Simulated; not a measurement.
# Run report: GeH3OF, molecular dynamics (part 1 of 4)

The run: molecular dynamics of GeH3OF. Method and program: RKS B3LYP/def2-SVP.

It belongs to a series of runs on one base structure; here: dynamics from the highest image of the converged band. Figures and captions count atoms from 1; the log counts them from 0 in places.

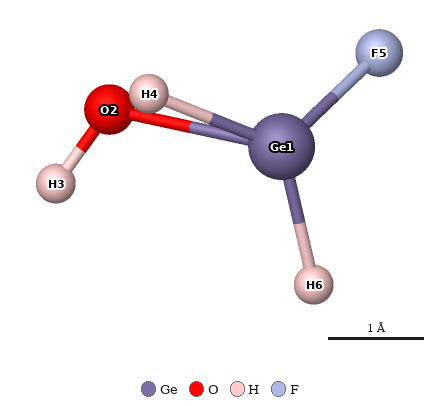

The structure as given in the input (ball-and-stick view, seen on its broad side; atoms are numbered from 1 in the order of the input). Sticks mark near contacts.

## The input
```yaml
crystal:
  periodic: [false, false, false]
  atoms:
    - { symbol: Ge, position_ang: [0.204174, -0.028007, -0.334062] }
    - { symbol: O, position_ang: [0.71825, 0.187281, 1.579302] }
    - { symbol: H, position_ang: [0.592863, -0.603132, 2.133973] }
    - { symbol: H, position_ang: [1.610101, -0.007865, 0.48657] }
    - { symbol: F, position_ang: [-0.728556, 1.426104, -0.629328] }
    - { symbol: H, position_ang: [-0.884934, -1.14968, -0.353254] }
basis:
  gaussian: { orbitals: def2-SVP }
hamiltonian:
  xc: b3lyp
md:
  timestep: 0.5
  n_steps: 200
  ensemble: nve
  temperature: 300.0
  initial_velocities: maxwell_boltzmann
  seed: 4605
```

Run as:
```bash
dft run input.yaml --threads 1 --pin off --max-ram 2048MiB --backend cpu --events-out ev --progress --plain --runs-dir out
```

## The program's output
```
Engine: dft, x86_64-unknown-linux-gnu
Functional definition: B3LYP
  parameter a0 = 0.2
  parameter ax = 0.72
  parameter ac = 0.81
  exchange = (1 - a0 - ax)*slater_x + ax*b88_x + a0*exact_x
  correlation = (1 - ac)*vwn_rpa_c + ac*lyp_c
785 factors; integrals over basis functions are off by at most 2.8e-4 eV
mean field evaluation 1: about -61313.3021 eV, gradient 6.3e1 eV
mean field evaluation 2: about -61267.5128 eV, gradient 1.5e2 eV
mean field evaluation 4: about -61319.6843 eV, gradient 1.6e1 eV
mean field evaluation 8: about -61320.1465 eV, gradient 4.7e-1 eV
mean field evaluation 16: about -61320.1469 eV, gradient 1.2e-5 eV
mean field -61320.14690339 eV, -2253.4738344112 hartree, gradient 1.2e-5 eV, S^2 0.000000; 0 other end points of the search recorded, 0 dependent functions left out
the calculation of the forces begins
reference -61320.14710382 eV, -2253.4738417768 hartree; 26, 26 occupied and 49, 49 virtual orbitals, 785 factors
md step     0: t =     0.00 fs  T =   300.0 K  F+E_penalty+E_count = -61320.14690339 eV  E_kin = 0.155112 eV  conserved = -61319.99179139 eV  (27 SCF iters)
these checks for a lower state are left out or cut short: starts, cluster_reference, orbital_swaps, neighbouring_geometries, increment
785 factors; integrals over basis functions are off by at most 2.8e-4 eV
mean field -61320.14584419 eV, -2253.4737954864 hartree, gradient 6.3e-5 eV, S^2 0.000000; 0 other end points of the search recorded, 0 dependent functions left out
the calculation of the forces begins
reference -61320.14604459 eV, -2253.4738028510 hartree; 26, 26 occupied and 49, 49 virtual orbitals, 785 factors
md step     1: t =     0.50 fs  T =   298.0 K  F+E_penalty+E_count = -61320.14584419 eV  E_kin = 0.154072 eV  conserved = -61319.99177188 eV  (27 SCF iters)
[... from here on the SCF iterations and repeated set-up lines of each step are left out, up to the last step ...]
md step     2: t =     1.00 fs  T =   292.7 K  F+E_penalty+E_count = -61320.14302821 eV  E_kin = 0.151320 eV  conserved = -61319.99170782 eV  (27 SCF iters)
md step     3: t =     1.50 fs  T =   286.0 K  F+E_penalty+E_count = -61320.13947753 eV  E_kin = 0.147857 eV  conserved = -61319.99162022 eV  (27 SCF iters)
md step     4: t =     2.00 fs  T =   280.5 K  F+E_penalty+E_count = -61320.13656424 eV  E_kin = 0.145024 eV  conserved = -61319.99154062 eV  (27 SCF iters)
md step     5: t =     2.50 fs  T =   278.6 K  F+E_penalty+E_count = -61320.13555671 eV  E_kin = 0.144069 eV  conserved = -61319.99148777 eV  (26 SCF iters)
md step     6: t =     3.00 fs  T =   282.1 K  F+E_penalty+E_count = -61320.13731857 eV  E_kin = 0.145857 eV  conserved = -61319.99146167 eV  (27 SCF iters)
md step     7: t =     3.50 fs  T =   291.8 K  F+E_penalty+E_count = -61320.14230707 eV  E_kin = 0.150863 eV  conserved = -61319.99144408 eV  (27 SCF iters)
md step     8: t =     4.00 fs  T =   308.4 K  F+E_penalty+E_count = -61320.15084900 eV  E_kin = 0.159437 eV  conserved = -61319.99141201 eV  (27 SCF iters)
md step     9: t =     4.50 fs  T =   332.9 K  F+E_penalty+E_count = -61320.16349525 eV  E_kin = 0.172142 eV  conserved = -61319.99135298 eV  (27 SCF iters)
md step    10: t =     5.00 fs  T =   367.4 K  F+E_penalty+E_count = -61320.18123112 eV  E_kin = 0.189965 eV  conserved = -61319.99126621 eV  (27 SCF iters)
md step    11: t =     5.50 fs  T =   414.5 K  F+E_penalty+E_count = -61320.20546242 eV  E_kin = 0.214292 eV  conserved = -61319.99116992 eV  (27 SCF iters)
md step    12: t =     6.00 fs  T =   477.1 K  F+E_penalty+E_count = -61320.23778196 eV  E_kin = 0.246699 eV  conserved = -61319.99108316 eV  (28 SCF iters)
md step    13: t =     6.50 fs  T =   558.3 K  F+E_penalty+E_count = -61320.27967127 eV  E_kin = 0.288648 eV  conserved = -61319.99102329 eV  (27 SCF iters)
md step    14: t =     7.00 fs  T =   660.0 K  F+E_penalty+E_count = -61320.33223846 eV  E_kin = 0.341238 eV  conserved = -61319.99100030 eV  (27 SCF iters)
md step    15: t =     7.50 fs  T =   783.4 K  F+E_penalty+E_count = -61320.39608011 eV  E_kin = 0.405067 eV  conserved = -61319.99101312 eV  (27 SCF iters)
md step    16: t =     8.00 fs  T =   928.8 K  F+E_penalty+E_count = -61320.47130372 eV  E_kin = 0.480250 eV  conserved = -61319.99105372 eV  (26 SCF iters)
md step    17: t =     8.50 fs  T =  1095.8 K  F+E_penalty+E_count = -61320.55767924 eV  E_kin = 0.566570 eV  conserved = -61319.99110964 eV  (26 SCF iters)
md step    18: t =     9.00 fs  T =  1283.6 K  F+E_penalty+E_count = -61320.65485293 eV  E_kin = 0.663681 eV  conserved = -61319.99117212 eV  (26 SCF iters)
md step    19: t =     9.50 fs  T =  1491.7 K  F+E_penalty+E_count = -61320.76249873 eV  E_kin = 0.771255 eV  conserved = -61319.99124381 eV  (26 SCF iters)
md step    20: t =    10.00 fs  T =  1719.3 K  F+E_penalty+E_count = -61320.88027243 eV  E_kin = 0.888927 eV  conserved = -61319.99134534 eV  (27 SCF iters)
md step    21: t =    10.50 fs  T =  1965.0 K  F+E_penalty+E_count = -61321.00749135 eV  E_kin = 1.015984 eV  conserved = -61319.99150765 eV  (26 SCF iters)
md step    22: t =    11.00 fs  T =  2225.9 K  F+E_penalty+E_count = -61321.14264171 eV  E_kin = 1.150886 eV  conserved = -61319.99175542 eV  (26 SCF iters)
md step    23: t =    11.50 fs  T =  2496.7 K  F+E_penalty+E_count = -61321.28296933 eV  E_kin = 1.290881 eV  conserved = -61319.99208794 eV  (26 SCF iters)
md step    24: t =    12.00 fs  T =  2769.5 K  F+E_penalty+E_count = -61321.42444137 eV  E_kin = 1.431966 eV  conserved = -61319.99247549 eV  (26 SCF iters)
md step    25: t =    12.50 fs  T =  3035.2 K  F+E_penalty+E_count = -61321.56216532 eV  E_kin = 1.569302 eV  conserved = -61319.99286328 eV  (25 SCF iters)
md step    26: t =    13.00 fs  T =  3284.0 K  F+E_penalty+E_count = -61321.69114642 eV  E_kin = 1.697947 eV  conserved = -61319.99319900 eV  (25 SCF iters)
md step    27: t =    13.50 fs  T =  3507.6 K  F+E_penalty+E_count = -61321.80704853 eV  E_kin = 1.813594 eV  conserved = -61319.99345449 eV  (25 SCF iters)
md step    28: t =    14.00 fs  T =  3699.9 K  F+E_penalty+E_count = -61321.90664225 eV  E_kin = 1.913018 eV  conserved = -61319.99362430 eV  (24 SCF iters)
md step    29: t =    14.50 fs  T =  3856.9 K  F+E_penalty+E_count = -61321.98789270 eV  E_kin = 1.994172 eV  conserved = -61319.99372056 eV  (25 SCF iters)
md step    30: t =    15.00 fs  T =  3976.5 K  F+E_penalty+E_count = -61322.04978625 eV  E_kin = 2.056024 eV  conserved = -61319.99376207 eV  (25 SCF iters)
md step    31: t =    15.50 fs  T =  4058.3 K  F+E_penalty+E_count = -61322.09205045 eV  E_kin = 2.098287 eV  conserved = -61319.99376393 eV  (25 SCF iters)
md step    32: t =    16.00 fs  T =  4102.6 K  F+E_penalty+E_count = -61322.11492150 eV  E_kin = 2.121187 eV  conserved = -61319.99373472 eV  (26 SCF iters)
md step    33: t =    16.50 fs  T =  4110.6 K  F+E_penalty+E_count = -61322.11902419 eV  E_kin = 2.125349 eV  conserved = -61319.99367504 eV  (26 SCF iters)
md step    34: t =    17.00 fs  T =  4084.4 K  F+E_penalty+E_count = -61322.10538500 eV  E_kin = 2.111808 eV  conserved = -61319.99357691 eV  (26 SCF iters)
md step    35: t =    17.50 fs  T =  4027.0 K  F+E_penalty+E_count = -61322.07555948 eV  E_kin = 2.082126 eV  conserved = -61319.99343371 eV  (28 SCF iters)
md step    36: t =    18.00 fs  T =  3942.7 K  F+E_penalty+E_count = -61322.03176274 eV  E_kin = 2.038519 eV  conserved = -61319.99324390 eV  (28 SCF iters)
md step    37: t =    18.50 fs  T =  3837.0 K  F+E_penalty+E_count = -61321.97688552 eV  E_kin = 1.983864 eV  conserved = -61319.99302143 eV  (29 SCF iters)
md step    38: t =    19.00 fs  T =  3716.3 K  F+E_penalty+E_count = -61321.91427741 eV  E_kin = 1.921480 eV  conserved = -61319.99279704 eV  (28 SCF iters)
md step    39: t =    19.50 fs  T =  3587.1 K  F+E_penalty+E_count = -61321.84729017 eV  E_kin = 1.854684 eV  conserved = -61319.99260619 eV  (28 SCF iters)
md step    40: t =    20.00 fs  T =  3454.8 K  F+E_penalty+E_count = -61321.77874278 eV  E_kin = 1.786270 eV  conserved = -61319.99247266 eV  (28 SCF iters)
md step    41: t =    20.50 fs  T =  3323.1 K  F+E_penalty+E_count = -61321.71057094 eV  E_kin = 1.718177 eV  conserved = -61319.99239436 eV  (26 SCF iters)
md step    42: t =    21.00 fs  T =  3194.1 K  F+E_penalty+E_count = -61321.64384841 eV  E_kin = 1.651499 eV  conserved = -61319.99234952 eV  (29 SCF iters)
md step    43: t =    21.50 fs  T =  3069.0 K  F+E_penalty+E_count = -61321.57912654 eV  E_kin = 1.586817 eV  conserved = -61319.99230933 eV  (28 SCF iters)
md step    44: t =    22.00 fs  T =  2948.7 K  F+E_penalty+E_count = -61321.51687346 eV  E_kin = 1.524617 eV  conserved = -61319.99225653 eV  (28 SCF iters)
md step    45: t =    22.50 fs  T =  2834.5 K  F+E_penalty+E_count = -61321.45774835 eV  E_kin = 1.465557 eV  conserved = -61319.99219132 eV  (29 SCF iters)
md step    46: t =    23.00 fs  T =  2728.0 K  F+E_penalty+E_count = -61321.40260250 eV  E_kin = 1.410474 eV  conserved = -61319.99212844 eV  (28 SCF iters)
md step    47: t =    23.50 fs  T =  2630.7 K  F+E_penalty+E_count = -61321.35225669 eV  E_kin = 1.360169 eV  conserved = -61319.99208739 eV  (29 SCF iters)
md step    48: t =    24.00 fs  T =  2543.5 K  F+E_penalty+E_count = -61321.30719892 eV  E_kin = 1.315116 eV  conserved = -61319.99208314 eV  (30 SCF iters)
md step    49: t =    24.50 fs  T =  2466.4 K  F+E_penalty+E_count = -61321.26734880 eV  E_kin = 1.275229 eV  conserved = -61319.99212003 eV  (29 SCF iters)
md step    50: t =    25.00 fs  T =  2397.9 K  F+E_penalty+E_count = -61321.23198472 eV  E_kin = 1.239792 eV  conserved = -61319.99219232 eV  (29 SCF iters)
md step    51: t =    25.50 fs  T =  2335.5 K  F+E_penalty+E_count = -61321.19985035 eV  E_kin = 1.207567 eV  conserved = -61319.99228347 eV  (28 SCF iters)
md step    52: t =    26.00 fs  T =  2276.5 K  F+E_penalty+E_count = -61321.16941303 eV  E_kin = 1.177038 eV  conserved = -61319.99237492 eV  (28 SCF iters)
md step    53: t =    26.50 fs  T =  2217.8 K  F+E_penalty+E_count = -61321.13916886 eV  E_kin = 1.146715 eV  conserved = -61319.99245382 eV  (29 SCF iters)
md step    54: t =    27.00 fs  T =  2157.2 K  F+E_penalty+E_count = -61321.10786201 eV  E_kin = 1.115342 eV  conserved = -61319.99251994 eV  (28 SCF iters)
md step    55: t =    27.50 fs  T =  2092.5 K  F+E_penalty+E_count = -61321.07450306 eV  E_kin = 1.081915 eV  conserved = -61319.99258771 eV  (29 SCF iters)
md step    56: t =    28.00 fs  T =  2022.1 K  F+E_penalty+E_count = -61321.03817705 eV  E_kin = 1.045505 eV  conserved = -61319.99267248 eV  (29 SCF iters)
md step    57: t =    28.50 fs  T =  1943.9 K  F+E_penalty+E_count = -61320.99783937 eV  E_kin = 1.005067 eV  conserved = -61319.99277204 eV  (29 SCF iters)
md step    58: t =    29.00 fs  T =  1855.9 K  F+E_penalty+E_count = -61320.95240307 eV  E_kin = 0.959559 eV  conserved = -61319.99284408 eV  (28 SCF iters)
md step    59: t =    29.50 fs  T =  1757.2 K  F+E_penalty+E_count = -61320.90135426 eV  E_kin = 0.908532 eV  conserved = -61319.99282228 eV  (28 SCF iters)
md step    60: t =    30.00 fs  T =  1649.9 K  F+E_penalty+E_count = -61320.84572453 eV  E_kin = 0.853079 eV  conserved = -61319.99264603 eV  (25 SCF iters)
md step    61: t =    30.50 fs  T =  1540.7 K  F+E_penalty+E_count = -61320.78893014 eV  E_kin = 0.796626 eV  conserved = -61319.99230403 eV  (29 SCF iters)
md step    62: t =    31.00 fs  T =  1440.9 K  F+E_penalty+E_count = -61320.73684841 eV  E_kin = 0.744988 eV  conserved = -61319.99186088 eV  (28 SCF iters)
md step    63: t =    31.50 fs  T =  1364.1 K  F+E_penalty+E_count = -61320.69674842 eV  E_kin = 0.705300 eV  conserved = -61319.99144845 eV  (29 SCF iters)
md step    64: t =    32.00 fs  T =  1323.0 K  F+E_penalty+E_count = -61320.67524555 eV  E_kin = 0.684031 eV  conserved = -61319.99121504 eV  (29 SCF iters)
md step    65: t =    32.50 fs  T =  1324.5 K  F+E_penalty+E_count = -61320.67605914 eV  E_kin = 0.684806 eV  conserved = -61319.99125359 eV  (29 SCF iters)
md step    66: t =    33.00 fs  T =  1367.5 K  F+E_penalty+E_count = -61320.69860079 eV  E_kin = 0.707040 eV  conserved = -61319.99156041 eV  (29 SCF iters)
md step    67: t =    33.50 fs  T =  1442.8 K  F+E_penalty+E_count = -61320.73804842 eV  E_kin = 0.746011 eV  conserved = -61319.99203750 eV  (29 SCF iters)
md step    68: t =    34.00 fs  T =  1536.3 K  F+E_penalty+E_count = -61320.78685657 eV  E_kin = 0.794317 eV  conserved = -61319.99253991 eV  (28 SCF iters)
md step    69: t =    34.50 fs  T =  1632.5 K  F+E_penalty+E_count = -61320.83699235 eV  E_kin = 0.844057 eV  conserved = -61319.99293570 eV  (28 SCF iters)
md step    70: t =    35.00 fs  T =  1719.1 K  F+E_penalty+E_count = -61320.88199000 eV  E_kin = 0.888841 eV  conserved = -61319.99314944 eV  (29 SCF iters)
md step    71: t =    35.50 fs  T =  1789.0 K  F+E_penalty+E_count = -61320.91817884 eV  E_kin = 0.925009 eV  conserved = -61319.99317017 eV  (29 SCF iters)
md step    72: t =    36.00 fs  T =  1841.0 K  F+E_penalty+E_count = -61320.94489969 eV  E_kin = 0.951857 eV  conserved = -61319.99304256 eV  (28 SCF iters)
md step    73: t =    36.50 fs  T =  1878.0 K  F+E_penalty+E_count = -61320.96386049 eV  E_kin = 0.971021 eV  conserved = -61319.99283905 eV  (29 SCF iters)
md step    74: t =    37.00 fs  T =  1905.9 K  F+E_penalty+E_count = -61320.97804160 eV  E_kin = 0.985412 eV  conserved = -61319.99262954 eV  (29 SCF iters)
md step    75: t =    37.50 fs  T =  1930.6 K  F+E_penalty+E_count = -61320.99063152 eV  E_kin = 0.998178 eV  conserved = -61319.99245357 eV  (29 SCF iters)
md step    76: t =    38.00 fs  T =  1957.4 K  F+E_penalty+E_count = -61321.00437266 eV  E_kin = 1.012052 eV  conserved = -61319.99232023 eV  (29 SCF iters)
md step    77: t =    38.50 fs  T =  1990.5 K  F+E_penalty+E_count = -61321.02139769 eV  E_kin = 1.029181 eV  conserved = -61319.99221698 eV  (29 SCF iters)
md step    78: t =    39.00 fs  T =  2033.2 K  F+E_penalty+E_count = -61321.04339886 eV  E_kin = 1.051269 eV  conserved = -61319.99213032 eV  (27 SCF iters)
md step    79: t =    39.50 fs  T =  2088.4 K  F+E_penalty+E_count = -61321.07182417 eV  E_kin = 1.079764 eV  conserved = -61319.99206033 eV  (29 SCF iters)
md step    80: t =    40.00 fs  T =  2158.2 K  F+E_penalty+E_count = -61321.10788197 eV  E_kin = 1.115861 eV  conserved = -61319.99202082 eV  (29 SCF iters)
md step    81: t =    40.50 fs  T =  2244.1 K  F+E_penalty+E_count = -61321.15233417 eV  E_kin = 1.160303 eV  conserved = -61319.99203091 eV  (29 SCF iters)
md step    82: t =    41.00 fs  T =  2346.3 K  F+E_penalty+E_count = -61321.20521070 eV  E_kin = 1.213109 eV  conserved = -61319.99210131 eV  (29 SCF iters)
md step    83: t =    41.50 fs  T =  2462.9 K  F+E_penalty+E_count = -61321.26564215 eV  E_kin = 1.273415 eV  conserved = -61319.99222724 eV  (29 SCF iters)
md step    84: t =    42.00 fs  T =  2590.8 K  F+E_penalty+E_count = -61321.33195008 eV  E_kin = 1.339570 eV  conserved = -61319.99237970 eV  (29 SCF iters)
md step    85: t =    42.50 fs  T =  2726.2 K  F+E_penalty+E_count = -61321.40206576 eV  E_kin = 1.409552 eV  conserved = -61319.99251344 eV  (28 SCF iters)
md step    86: t =    43.00 fs  T =  2865.5 K  F+E_penalty+E_count = -61321.47418520 eV  E_kin = 1.481603 eV  conserved = -61319.99258176 eV  (28 SCF iters)
md step    87: t =    43.50 fs  T =  3007.2 K  F+E_penalty+E_count = -61321.54742351 eV  E_kin = 1.554863 eV  conserved = -61319.99256044 eV  (28 SCF iters)
md step    88: t =    44.00 fs  T =  3151.9 K  F+E_penalty+E_count = -61321.62210726 eV  E_kin = 1.629633 eV  conserved = -61319.99247426 eV  (28 SCF iters)
md step    89: t =    44.50 fs  T =  3301.4 K  F+E_penalty+E_count = -61321.69935486 eV  E_kin = 1.706955 eV  conserved = -61319.99239985 eV  (28 SCF iters)
md step    90: t =    45.00 fs  T =  3457.1 K  F+E_penalty+E_count = -61321.77990068 eV  E_kin = 1.787458 eV  conserved = -61319.99244242 eV  (28 SCF iters)
md step    91: t =    45.50 fs  T =  3616.5 K  F+E_penalty+E_count = -61321.86256712 eV  E_kin = 1.869891 eV  conserved = -61319.99267603 eV  (28 SCF iters)
md step    92: t =    46.00 fs  T =  3771.7 K  F+E_penalty+E_count = -61321.94320498 eV  E_kin = 1.950109 eV  conserved = -61319.99309614 eV  (28 SCF iters)
md step    93: t =    46.50 fs  T =  3909.2 K  F+E_penalty+E_count = -61322.01482659 eV  E_kin = 2.021222 eV  conserved = -61319.99360454 eV  (26 SCF iters)
md step    94: t =    47.00 fs  T =  4013.3 K  F+E_penalty+E_count = -61322.06910911 eV  E_kin = 2.075060 eV  conserved = -61319.99404944 eV  (26 SCF iters)
md step    95: t =    47.50 fs  T =  4070.1 K  F+E_penalty+E_count = -61322.09868348 eV  E_kin = 2.104391 eV  conserved = -61319.99429251 eV  (26 SCF iters)
md step    96: t =    48.00 fs  T =  4071.1 K  F+E_penalty+E_count = -61322.09921073 eV  E_kin = 2.104943 eV  conserved = -61319.99426739 eV  (25 SCF iters)
md step    97: t =    48.50 fs  T =  4016.0 K  F+E_penalty+E_count = -61322.07041787 eV  E_kin = 2.076424 eV  conserved = -61319.99399400 eV  (25 SCF iters)
md step    98: t =    49.00 fs  T =  3911.3 K  F+E_penalty+E_count = -61322.01585555 eV  E_kin = 2.022296 eV  conserved = -61319.99355930 eV  (27 SCF iters)
md step    99: t =    49.50 fs  T =  3768.7 K  F+E_penalty+E_count = -61321.94163873 eV  E_kin = 1.948556 eV  conserved = -61319.99308314 eV  (25 SCF iters)
md step   100: t =    50.00 fs  T =  3601.3 K  F+E_penalty+E_count = -61321.85470450 eV  E_kin = 1.862037 eV  conserved = -61319.99266798 eV  (26 SCF iters)
md step   101: t =    50.50 fs  T =  3421.2 K  F+E_penalty+E_count = -61321.76124979 eV  E_kin = 1.768874 eV  conserved = -61319.99237616 eV  (26 SCF iters)
md step   102: t =    51.00 fs  T =  3236.8 K  F+E_penalty+E_count = -61321.66578943 eV  E_kin = 1.673577 eV  conserved = -61319.99221220 eV  (26 SCF iters)
md step   103: t =    51.50 fs  T =  3053.7 K  F+E_penalty+E_count = -61321.57102890 eV  E_kin = 1.578892 eV  conserved = -61319.99213702 eV  (27 SCF iters)
md step   104: t =    52.00 fs  T =  2874.6 K  F+E_penalty+E_count = -61321.47838764 eV  E_kin = 1.486294 eV  conserved = -61319.99209337 eV  (27 SCF iters)
md step   105: t =    52.50 fs  T =  2701.5 K  F+E_penalty+E_count = -61321.38880910 eV  E_kin = 1.396777 eV  conserved = -61319.99203191 eV  (27 SCF iters)
md step   106: t =    53.00 fs  T =  2536.6 K  F+E_penalty+E_count = -61321.30345141 eV  E_kin = 1.311517 eV  conserved = -61319.99193407 eV  (27 SCF iters)
md step   107: t =    53.50 fs  T =  2383.1 K  F+E_penalty+E_count = -61321.22395771 eV  E_kin = 1.232144 eV  conserved = -61319.99181370 eV  (27 SCF iters)
```

The B3LYP/def2-SVP dynamics run behind this (6 atoms in its input) took 4.5 min of wall time on one thread of Intel Xeon 6975P-C (Granite Rapids), with a peak memory of 0.16 GiB. The host was shared, and the program was a development build.
